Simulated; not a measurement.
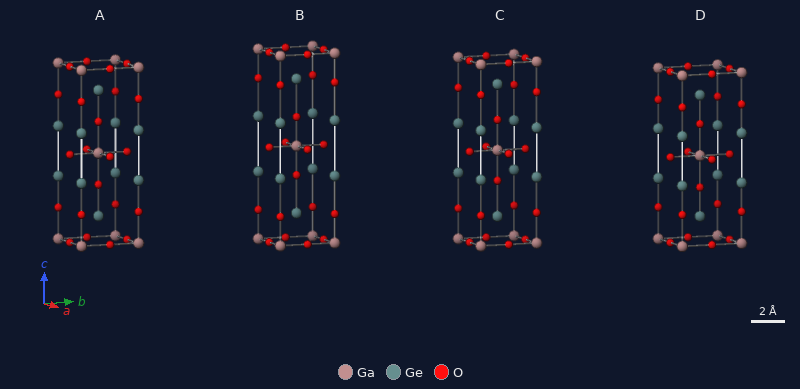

4 geometries from one relaxation of solid GaGe₂O₄ (built on the K2NiF4 type) (coarse preliminary run), in shuffled order. Style: ball-and-stick. Shown: the conventional cell (2 times the calculation's cell), slightly off an axis. Lengths and directions refer to the drawn axes.

Case: K2NiF4 type (I4/mmm, No. 139).

These are results of an electronic-structure code, DFT PBE, scalar-relativistic, plane waves, PAW, not measurements. Set-up: plane-wave cutoff 420 eV; k-point mesh 6 × 6 × 6; occupations gaussian; smearing width 0.1 eV; no spin polarisation; cell and atoms relaxed; force threshold 0.04 eV/Å; at most 70 steps.

Q: Order the frames from highest to lowest energy.

A: B, C, A, D. They are steps 0, 1, 2, 11, at +296 meV per atom, +157 meV per atom, +44.2 meV per atom relative to the last. The largest moves relative to the cell, 0.34 Å, are those of O atoms. Largest moves by element: O 0.34 Å, Ge 0.01 Å. Ga stays in place. The drawn cell changes as follows: a = b 3.650 → 3.979 Å (+9.0 %), c 11.904 → 10.712 Å (−10.0 %); the volume changes by +6.9 %. Near-neighbour distances that change, for instance: Ge–O 2.386 → 1.814 Å, Ga–O 1.825 → 1.986 Å. The space group stays I4/mmm (No. 139). Over 8 accepted moves (11 points after the start) the energy falls by 296 meV per atom. Largest force component: 4.5 eV/Å at the start, 0.0013 eV/Å at the end. The pressure goes from 15.59 to 0.03 GPa. The line search rejected the trial step at point 3 of the run, counted from 0. At 2 points the geometry stayed and the basis and grid were re-selected for the new cell (energy shift of 11.6 meV per atom at most each time).

Limits of the set-up: an odd number of electrons was run without spin polarisation, which fails if the electron would localise.

The PBE cell relaxation behind this (7 atoms in its input) took 51 s of wall time on one thread of virtual AMD Turin (Zen 5), with a peak memory of 0.47 GiB. Command: `dft run input.yaml --threads 1 --pin off --max-ram 2560MiB --backend cpu --events-out ev --progress --plain --runs-dir out`. The host was shared, and the program was a development build.
